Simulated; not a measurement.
# Structure: F-CC-F chair 3 layers

F-CC-F chair 3 layers; a = 2.598 Å in the plane. The picture shows the structure after relaxing cell and atoms with PBE with D3(BJ) dispersion.

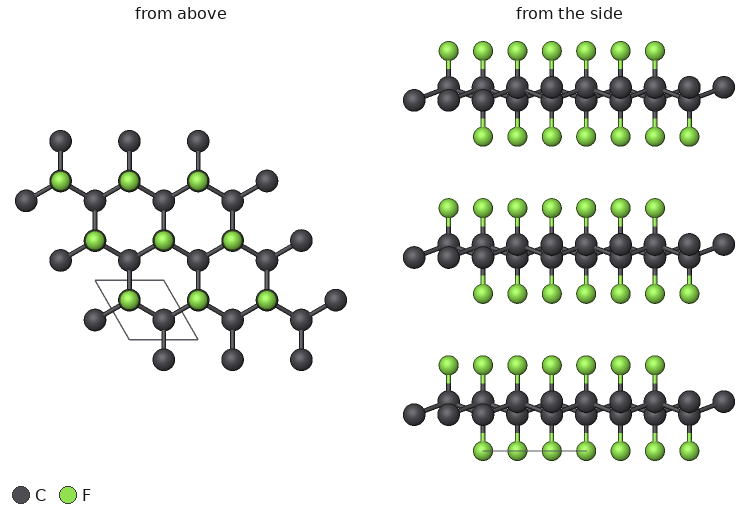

Three layers lie on one another. The gap between them, from the highest nuclei of one to the lowest of the next, measures 2.70 Å, and no bonds cross it. The closest atoms on its two sides are 3.09 Å apart. Around each C lie three C and one F, at the corners of a distorted tetrahedron, 1.37–1.58 Å away.

The run (cell relaxation, PBE-D3(BJ), CF, 12 atoms, k-mesh 18×18×1, cutoff 420 eV) took 7.3 min on 4 threads of Intel Xeon at 2.50GHz (Skylake/Cascade Lake), shared host.
